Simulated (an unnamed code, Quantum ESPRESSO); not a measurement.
# Work function of Os(0001), 4 layers, one monolayer of O on fcc sites, part 2 of 6

How much energy does it take to lift an electron out of Os(0001), 4 layers, one monolayer of O on fcc sites, and how far do the settings matter?

Quantum ESPRESSO 7.5; plane-wave DFT, PBE, GBRV ultrasoft pseudopotentials; geometry and cross-check by the unnamed code with PAW datasets.

So far. Step 2 (Relaxation with the unnamed code): The relaxation lowers the energy by 34 meV an atom. Held were the atoms numbered 1 and 2; the forces quoted are those on the free ones.

**3. Self-consistent run**

The two faces differ, so the slab has a dipole. tefield with eamp = 0 and dipfield cancel the false field of the periodic images; the ramp (emaxpos, eopreg) must lie in the vacuum. pw.x drops all symmetry for this, which costs k-points.

Level of this step: plane-wave DFT, PBE, GBRV ultrasoft pseudopotentials (Quantum ESPRESSO 7.5).

Contents of scf.in:

```
&control
  prefix = 'scf'
  outdir = './out'
  pseudo_dir = './pseudo'
  calculation = 'scf'
  tprnfor = .true.
  tefield = .true.
  dipfield = .true.
/
&system
  ibrav = 0
  nat = 5
  ntyp = 2
  ecutwfc = 40
  ecutrho = 200
  occupations = 'smearing'
  smearing = 'mv'
  degauss = 0.02
  edir = 3
  emaxpos = 0.97
  eopreg = 0.04
  eamp = 0.0
/
&electrons
  conv_thr = 1e-07
  mixing_beta = 0.4
  electron_maxstep = 120
  mixing_mode = 'local-TF'
/
ATOMIC_SPECIES
  Os  190.2300  os_pbe_v1.2.uspp.F.UPF
  O   15.9990  o_pbe_v1.2.uspp.F.UPF
CELL_PARAMETERS angstrom
  2.74000000001769 0.00000000000000 0.00000000000000
  1.37000000000884 2.37290960638468 0.00000000000000
  0.00000000000000 0.00000000000000 25.48969000000000
ATOMIC_POSITIONS crystal
  Os  0.666666666667 0.666666666667 0.325621849500
  Os  -0.000000000000 -0.000000000000 0.410488711300
  Os  0.666666666667 0.666666666667 0.494808591534
  Os  -0.000000000000 -0.000000000000 0.585138688730
  O   0.333333333333 0.333333333333 0.634974045330
K_POINTS automatic
  12 12 1 0 0 0
```

The run is started by

```sh
$ OMP_NUM_THREADS=1 mpirun -n 4 pw.x -nk 4 -in scf.in > scf.out
```

What it wrote:

```text
Program PWSCF v.7.5 starts
[citation notice left out]

     Parallel version (MPI & OpenMP), running on       4 processor cores
     Number of MPI processes:                 4
     Threads/MPI process:                     1

     MPI processes distributed on     1 nodes
[...]
Current dimensions of program PWSCF are:
     Max number of different atomic species (ntypx) = 10
     Max number of k-points (npk) =  40000
     Max angular momentum in pseudopotentials (lmaxx) =  4
     Presently no symmetry can be used with electric field

     K-points division:     npool     =       4
     Subspace diagonalization in iterative solution of the eigenvalue problem:
     a serial algorithm will be used

     G-vector sticks info
     --------------------
     sticks:   dense  smooth     PW     G-vecs:    dense   smooth      PW
     Sum         367     301    109                53443    38353    7735

     Using Slab Decomposition

     bravais-lattice index     =            0
     lattice parameter (alat)  =       5.1778  a.u.
     unit-cell volume          =    1118.3891 (a.u.)^3
     number of atoms/cell      =            5
     number of atomic types    =            2
     number of electrons       =        70.00
     number of Kohn-Sham states=           42
     kinetic-energy cutoff     =      40.0000  Ry
     charge density cutoff     =     200.0000  Ry
     scf convergence threshold =      1.0E-07
     mixing beta               =       0.4000
     number of iterations used =            8  local-TF  mixing
     Exchange-correlation= SLA  PW   PBE  PBE
                           (   1   4   3   4   0   0   0)

     celldm(1)=   5.177850  celldm(2)=   0.000000  celldm(3)=   0.000000
     celldm(4)=   0.000000  celldm(5)=   0.000000  celldm(6)=   0.000000

     crystal axes: (cart. coord. in units of alat)
               a(1) = (   1.000000   0.000000   0.000000 )
               a(2) = (   0.500000   0.866025   0.000000 )
               a(3) = (   0.000000   0.000000   9.302807 )

     reciprocal axes: (cart. coord. in units 2 pi/alat)
               b(1) = (  1.000000 -0.577350  0.000000 )
               b(2) = (  0.000000  1.154701  0.000000 )
               b(3) = (  0.000000  0.000000  0.107494 )

     PseudoPot. # 1 for Os read from file:
     ./pseudo/os_pbe_v1.2.uspp.F.UPF
     Pseudo is Ultrasoft + core correction, Zval = 16.0
     Generated by new atomic code, or converted to UPF format
     Using radial grid of  983 points,  8 beta functions with:
                l(1) =   0
                l(2) =   0
                l(3) =   1
                l(4) =   1
                l(5) =   2
                l(6) =   2
                l(7) =   3
                l(8) =   3
     Q(r) pseudized with  8 coefficients,  rinner =    1.150   1.150   1.150
                                                       1.150   1.150   1.150
                                                       1.150

     PseudoPot. # 2 for O  read from file:
     ./pseudo/o_pbe_v1.2.uspp.F.UPF
     Pseudo is Ultrasoft + core correction, Zval =  6.0
     Generated by new atomic code, or converted to UPF format
     Using radial grid of  737 points,  5 beta functions with:
                l(1) =   0
                l(2) =   0
                l(3) =   1
                l(4) =   1
                l(5) =   2
     Q(r) pseudized with  8 coefficients,  rinner =    0.900   0.900   0.900
                                                       0.900   0.900

     atomic species   valence    mass     pseudopotential
     Os               16.00   190.23000     Os( 1.00)
     O                 6.00    15.99900     O ( 1.00)

     No symmetry found

   Cartesian axes

     site n.     atom                  positions (alat units)
         1        Os     tau(   1) = (   1.0000000   0.5773503   3.0291971  )
         2        Os     tau(   2) = (   0.0000000   0.0000000   3.8186971  )
         3        Os     tau(   3) = (   1.0000000   0.5773503   4.6031086  )
         4        Os     tau(   4) = (   0.0000000   0.0000000   5.4434320  )
         5        O      tau(   5) = (   0.5000000   0.2886751   5.9070407  )

     number of k points=    74  Marzari-Vanderbilt smearing, width (Ry)=  0.0200
                       cart. coord. in units 2pi/alat
        k(    1) = (   0.0000000   0.0000000   0.0000000), wk =   0.0138889
        k(    2) = (   0.0000000   0.0962250   0.0000000), wk =   0.0277778
        k(    3) = (   0.0000000   0.1924501   0.0000000), wk =   0.0277778
        k(    4) = (   0.0000000   0.2886751   0.0000000), wk =   0.0277778
        k(    5) = (   0.0000000   0.3849002   0.0000000), wk =   0.0277778
        k(    6) = (   0.0000000   0.4811252   0.0000000), wk =   0.0277778
        k(    7) = (   0.0000000  -0.5773503   0.0000000), wk =   0.0138889
        k(    8) = (   0.0833333  -0.0481125   0.0000000), wk =   0.0277778
        k(    9) = (   0.0833333   0.0481125   0.0000000), wk =   0.0277778
        k(   10) = (   0.0833333   0.1443376   0.0000000), wk =   0.0277778
[...]
k(   74) = (  -0.5000000  -0.2886751   0.0000000), wk =   0.0138889

     Dense  grid:    53443 G-vectors     FFT dimensions: (  24,  24, 225)

     Smooth grid:    38353 G-vectors     FFT dimensions: (  24,  24, 200)

     Initial potential from superposition of free atoms

     starting charge      67.9999, renormalised to      70.0000

     negative rho (up, down):  4.954E-01 0.000E+00

     Adding external electric field

     Computed dipole along edir(3) :
        Dipole               -1.5383 Ry au,         -3.9100 Debye
        Dipole field         -0.0173 Ry au,

        Potential amp.        1.5986 Ry
        Total length         46.2418 bohr

     Starting wfcs are   56 randomized atomic wfcs

     Self-consistent Calculation

     iteration #  1     ecut=    40.00 Ry     beta= 0.40
     Davidson diagonalization with overlap
     ethr =  1.00E-02,  avg # of iterations =  8.4

     negative rho (up, down):  5.865E-01 0.000E+00

     Adding external electric field

     Computed dipole along edir(3) :
        Dipole                2.8440 Ry au,          7.2286 Debye
        Dipole field          0.0320 Ry au,

        Potential amp.       -2.9553 Ry
        Total length         46.2418 bohr

[...]
total energy              =    -826.44347691 Ry
     estimated scf accuracy    <       0.04022389 Ry

[...]
iteration # 25     ecut=    40.00 Ry     beta= 0.40
[...]
negative rho (up, down):  4.971E-01 0.000E+00

[...]
Dipole               -0.0831 Ry au,         -0.2113 Debye
[...]
total energy              =    -826.43352343 Ry
     estimated scf accuracy    <       0.00094390 Ry

     iteration # 26     ecut=    40.00 Ry     beta= 0.40
[...]
negative rho (up, down):  4.972E-01 0.000E+00

[...]
Dipole               -0.0827 Ry au,         -0.2102 Debye
[...]
total energy              =    -826.43352137 Ry
     estimated scf accuracy    <       0.00060364 Ry

     iteration # 27     ecut=    40.00 Ry     beta= 0.40
[...]
negative rho (up, down):  4.965E-01 0.000E+00

[...]
Dipole               -0.0755 Ry au,         -0.1919 Debye
[...]
total energy              =    -826.43349053 Ry
     estimated scf accuracy    <       0.00045481 Ry

     iteration # 28     ecut=    40.00 Ry     beta= 0.40
[...]
negative rho (up, down):  4.924E-01 0.000E+00

[...]
Dipole               -0.0583 Ry au,         -0.1483 Debye
[...]
total energy              =    -826.43344952 Ry
     estimated scf accuracy    <       0.00008296 Ry

     iteration # 29     ecut=    40.00 Ry     beta= 0.40
[...]
negative rho (up, down):  4.912E-01 0.000E+00

[...]
Dipole               -0.0595 Ry au,         -0.1511 Debye
[...]
total energy              =    -826.43345986 Ry
     estimated scf accuracy    <       0.00006171 Ry

     iteration # 30     ecut=    40.00 Ry     beta= 0.40
[...]
negative rho (up, down):  4.911E-01 0.000E+00

[...]
Dipole               -0.0580 Ry au,         -0.1474 Debye
[...]
total energy              =    -826.43346344 Ry
     estimated scf accuracy    <       0.00002005 Ry

     iteration # 31     ecut=    40.00 Ry     beta= 0.40
[...]
negative rho (up, down):  4.910E-01 0.000E+00

[...]
Dipole               -0.0581 Ry au,         -0.1477 Debye
[...]
total energy              =    -826.43346354 Ry
     estimated scf accuracy    <       0.00000017 Ry

     iteration # 32     ecut=    40.00 Ry     beta= 0.40
[...]
negative rho (up, down):  4.910E-01 0.000E+00

[...]
Dipole               -0.0585 Ry au,         -0.1486 Debye
[...]
End of self-consistent calculation

          k = 0.0000 0.0000 0.0000 (  4765 PWs)   bands (ev):

   -81.8285 -81.1529 -80.8629 -80.6740 -41.2799 -40.8321 -40.8321 -40.8133
   -40.1907 -40.1487 -40.1487 -39.9020 -39.8533 -39.8532 -39.6086 -39.6086
   -14.9116  -4.5534  -3.2784  -2.4778  -1.7979  -0.1239  -0.1238   1.4758
     2.4977   2.4977   2.6620   2.7703   2.7703   3.1862   3.4554   3.4554
     3.4862   4.0049   4.0049   4.9338   4.9338   5.5995   6.2070   6.2070
     7.1455   7.1455

          k = 0.0000 0.0962 0.0000 (  4747 PWs)   bands (ev):

   -81.8246 -81.1489 -80.8594 -80.6704 -41.2693 -40.8880 -40.8444 -40.7979
   -40.2532 -40.1618 -40.1308 -39.9291 -39.8796 -39.8642 -39.6549 -39.6199
   -14.8515  -4.2930  -3.0514  -2.2326  -1.5306  -0.4648  -0.0452   1.5053
     2.1732   2.4926   2.6325   2.7118   2.9371   2.9518   3.3564   3.5847
     3.6169   3.8633   4.0242   4.7065   4.9123   5.2523   6.2156   6.3508
     7.1808   7.3616

          k = 0.0000 0.1925 0.0000 (  4759 PWs)   bands (ev):

   -81.8141 -81.1379 -80.8497 -80.6606 -41.2409 -41.0327 -40.8777 -40.7619
   -40.3942 -40.1972 -40.1129 -40.0442 -39.9117 -39.8942 -39.7742 -39.6505
   -14.6927  -3.5884  -2.4778  -1.6680  -0.9600  -0.8460   0.1085   1.2253
     1.5586   1.8471   2.4229   2.5920   3.1577   3.2478   3.3415   3.4566
     3.7429   3.7443   4.2581   4.4790   4.9966   5.2542   6.2229   6.6755
     7.2821   7.7730

          k = 0.0000 0.2887 0.0000 (  4771 PWs)   bands (ev):

   -81.7998 -81.1229 -80.8365 -80.6472 -41.2299 -41.1983 -40.9230 -40.7180
   -40.5769 -40.2452 -40.2040 -40.1048 -39.9792 -39.9351 -39.8894 -39.6921
   -14.4883  -2.7842  -2.1016  -1.3293  -0.7274  -0.3511   0.1709   0.7187
     1.1166   1.4291   2.0883   2.4994   2.9271   3.2435   3.3032   3.4160
     3.9243   4.4328   4.7631   5.3349   5.5473   5.6133   6.3133   7.1453
     7.4081   8.0210

          k = 0.0000 0.3849 0.0000 (  4809 PWs)   bands (ev):

   -81.7854 -81.1079 -80.8232 -80.6338 -41.4143 -41.1659 -40.9678 -40.7566
   -40.6920 -40.3398 -40.2927 -40.1590 -40.0505 -39.9758 -39.9351 -39.7334
   -14.2979  -2.7244  -1.7402  -1.1714  -0.7437  -0.4604   0.0997   0.5143
     0.8338   1.1712   2.3535   2.7490   3.0553   3.0843   3.1269   4.1928
     4.4390   5.3856   5.8997   6.1029   6.3233   6.5242   6.9209   7.5730
     7.6878   8.1906

          k = 0.0000 0.4811 0.0000 (  4813 PWs)   bands (ev):

   -81.7748 -81.0968 -80.8135 -80.6240 -41.5490 -41.1428 -41.0005 -40.8841
   -40.7067 -40.4177 -40.3272 -40.2238 -40.0732 -40.0054 -39.9552 -39.7634
   -14.1672  -2.8857  -1.5992  -1.3462  -1.0474  -0.6994  -0.0042   0.3467
     0.6348   1.2655   2.2977   2.7902   2.8945   3.6276   3.9327   4.6606
     5.5739   6.1579   6.8822   6.9974   7.3742   7.5189   7.8260   8.0012
     8.2934   8.3084

[...]
the Fermi energy is     5.6519 ev

!    total energy              =    -826.43346351 Ry
     estimated scf accuracy    <       0.00000008 Ry
     smearing contrib. (-TS)   =       0.00095658 Ry
     internal energy E=F+TS    =    -826.43442009 Ry

     The total energy is F=E-TS. E is the sum of the following terms:
     one-electron contribution =   -8584.65758636 Ry
     hartree contribution      =    4293.78173653 Ry
     xc contribution           =    -156.91891952 Ry
     ewald contribution        =    3621.36031085 Ry
     electric field correction =       0.00003840 Ry

     convergence has been achieved in  32 iterations

     negative rho (up, down):  4.910E-01 0.000E+00

     Forces acting on atoms (cartesian axes, Ry/au):

     atom    1 type  1   force =    -0.00000006   -0.00000058    0.03615845
     atom    2 type  1   force =    -0.00000018    0.00000060   -0.03529563
     atom    3 type  1   force =    -0.00000083    0.00000189   -0.00054047
     atom    4 type  1   force =     0.00000150   -0.00000274   -0.00310415
     atom    5 type  2   force =    -0.00000044    0.00000083    0.00278180

     Total force =     0.050704     Total SCF correction =     0.002067

[...]
=------------------------------------------------------------------------------=
   JOB DONE.
=------------------------------------------------------------------------------=
[key lines of the parts left out:]
Dipole field         -0.0007 Ry au,
```

Read from the output:

* free energy: -11244.2001 eV
* Fermi energy: 5.652 eV
* dipole along the normal: -0.03094 e·Å

The run needed 32 iterations to bring the estimated error under 1e-07 Ry; the largest force on any atom, held or free, is 0.93 eV/Å.

**4. Electrostatic potential**

plot_num = 11 writes the bare and Hartree potential. It leaves out exchange and correlation, which fade slowly, so it flattens close to the surface.

Contents of pot.in:

```
&inputpp
  prefix = 'scf'
  outdir = './out'
  filplot = 'pot.dat'
  plot_num = 11
/
```

The run is started by

```sh
$ OMP_NUM_THREADS=1 mpirun -n 4 pp.x -in pot.in > pot.out
```

What it wrote:

```text
[banner, memory and clock lines left out]
Program POST-PROC v.7.5 starts

          URL

     ./out/scf.save/

     IMPORTANT: XC functional enforced from input :
     Exchange-correlation= PBE
                           (   1   4   3   4   0   0   0)
     Any further DFT definition will be discarded
     Please, verify this is what you really want

     negative rho (up, down):  4.910E-01 0.000E+00

     Adding external electric field

     Computed dipole along edir(3) :
        Dipole               -0.0585 Ry au,         -0.1486 Debye
        Dipole field         -0.0007 Ry au,

        Potential amp.        0.0607 Ry
        Total length         46.2418 bohr

     Calling punch_plot, plot_num =  11

     Adding external electric field

     Computed dipole along edir(3) :
        Dipole               -0.0585 Ry au,         -0.1486 Debye
        Dipole field         -0.0007 Ry au,

        Potential amp.        0.0607 Ry
        Total length         46.2418 bohr

     Writing data to file  pot.dat
     Message from routine chdens:
     namelist plot not found or invalid, exiting
```

Numbers from this step:

* work function of the upper face: 6.338 eV
* slope of the potential above: 4.25e-5 eV/Å
* upper vacuum line continued to the top atoms, over the Fermi level: 6.338 eV
* work function of the lower face: 5.477 eV
* slope of the potential below: -1.48e-4 eV/Å
* lower vacuum line continued to the bottom atoms, over the Fermi level: 5.476 eV

The potential energy, planar mean oscillates, so the rows of the table below give means over windows of 1.13 Å about each position, cut where the curve ends. Its maxima inside the range that stand out by 2 % of the span (Å: eV): 8.3: -10.6, 9.4: -2.74, 10.4: -11.2, 11.6: -3.04, 12.6: -11.0, 13.7: -1.66, 15.0: -12.0, 15.7: -9.69, 20.6: 6.34. Its minima: 7.9: -13.6, 8.7: -14.0, 10.1: -14.4, 10.9: -14.5, 12.2: -14.2, 13.0: -14.2, 14.5: -15.0, 15.3: -15.7, 16.1: -10.9.

Electrostatic potential energy of an electron, with the sawtooth; zero at the Fermi level. Potential energy, planar mean against z; means over each step:

```csv
z (Å),"potential energy, planar mean (eV)"
0.56,5.50
1.69,5.48
2.82,5.48
3.95,5.48
5.08,5.45
6.21,4.96
7.34,-3.24
8.47,-11.9
9.60,-7.60
10.73,-11.8
11.86,-8.32
12.99,-10.7
14.12,-7.65
15.25,-13.1
16.38,-4.77
17.52,5.94
18.64,6.33
19.77,6.34
20.90,6.34
22.04,6.34
23.16,6.34
24.29,6.33
```

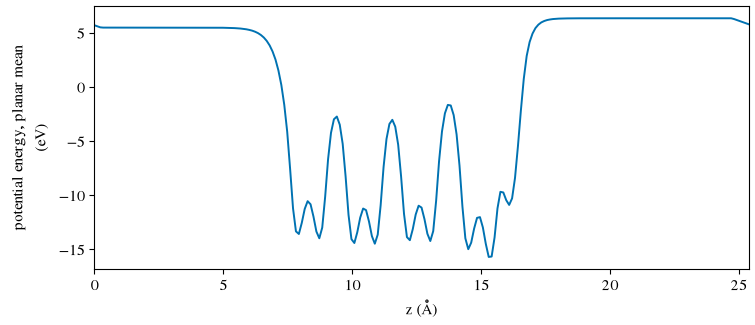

Potential energy, planar mean, plotted against z.

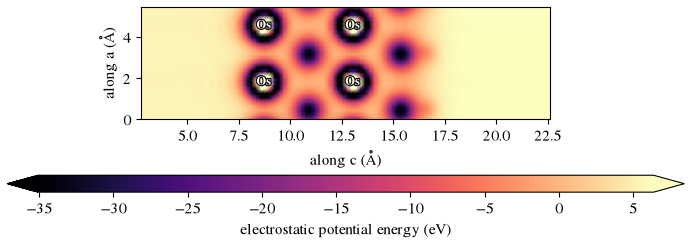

Electrostatic potential energy in the ca plane at fractional y = 0.667, with atoms of Os within 0.2 Å of it. With pseudopotentials it is smooth inside the atoms' cores, unlike the true potential. The far vacuum is left out of the map.

The vacuum is flat to 0.1 meV/Å, so its level is well defined. Inside the slab the curve depends on the local part of the pseudopotentials; only the vacuum level has a meaning of its own.

**5. Planar and running averages**

average.x takes the planar mean and smooths it over a window of one repeat.

Contents of avg.in:

```
1
pot.dat
1.0
471
3
4.0879122446
```

The run is started by

```sh
$ OMP_NUM_THREADS=1 average.x < avg.in > avg.out
```

What it wrote:

```text
[banner, memory and clock lines left out]
Program AVERAGE v.7.5 starts

          URL

     Reading header from file  pot.dat
     Reading data from file  pot.dat
     Output written to file avg.dat

[...]
```

The potential energy (planar mean) oscillates, so the rows of the table below give means over windows of 1.08 Å about each position, cut where the curve ends. Its maxima inside the range that stand out by 2 % of the span (Å: eV): 8.3: -10.5, 9.4: -2.71, 10.4: -11.2, 11.5: -3.04, 12.6: -10.9, 13.7: -1.59, 14.9: -12.0, 15.8: -9.58, 24.6: 6.34. Its minima: 7.9: -13.7, 8.7: -14.0, 10.1: -14.5, 10.9: -14.5, 12.2: -14.2, 13.0: -14.2, 14.6: -14.8, 15.4: -15.9, 16.1: -10.9.

Electrostatic potential energy of an electron, with the sawtooth; zero at the Fermi level; window 2.1632 Å. Potential energy against z; means over each step:

```csv
z (Å),planar mean (eV),running mean (eV)
0.54,5.50,5.61
1.62,5.48,5.48
2.70,5.48,5.48
3.78,5.48,5.47
4.86,5.46,5.44
5.94,5.23,4.79
7.02,1.47,-0.790
8.10,-11.7,-8.28
9.18,-7.14,-9.55
10.26,-12.4,-9.94
11.34,-7.55,-9.89
12.42,-12.2,-9.77
13.50,-6.36,-8.96
14.58,-12.0,-10.3
15.66,-12.3,-10.1
16.74,0.297,-1.07
17.82,6.22,5.55
18.90,6.34,6.32
19.98,6.34,6.34
21.06,6.34,6.34
22.14,6.34,6.34
23.22,6.34,6.34
24.30,6.33,6.24
25.38,5.99,5.95
```

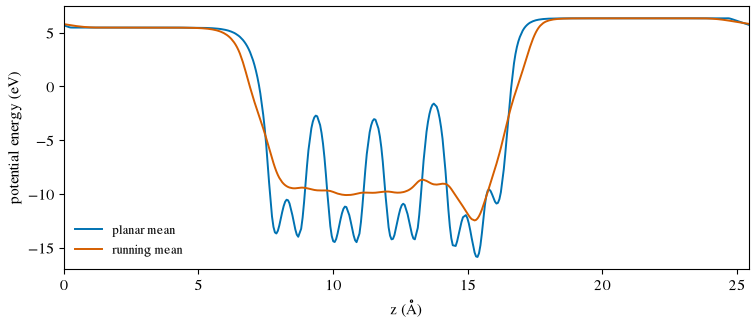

Potential energy, plotted against z.

Where the running mean is not flat inside, average.x's window, rounded to the grid, doesn't match the spacings there.

(Part 2 of 6 ends here.)

[Logs are printed without paths, hosts, clocks, repeated set-up lines and the standing remarks that a program may print on its own settings, such as how far it seeks lower states.]

[Hosts, paths, dates, database ids (printed as entryN), source tags and the programs' standing remarks are cut or masked in the printed files.]

[Maps of the electrostatic potential energy from the unnamed code leave out the sawtooth potential of an applied field or a dipole correction, so their vacuum need not be flat; planar profiles and work functions include it.]
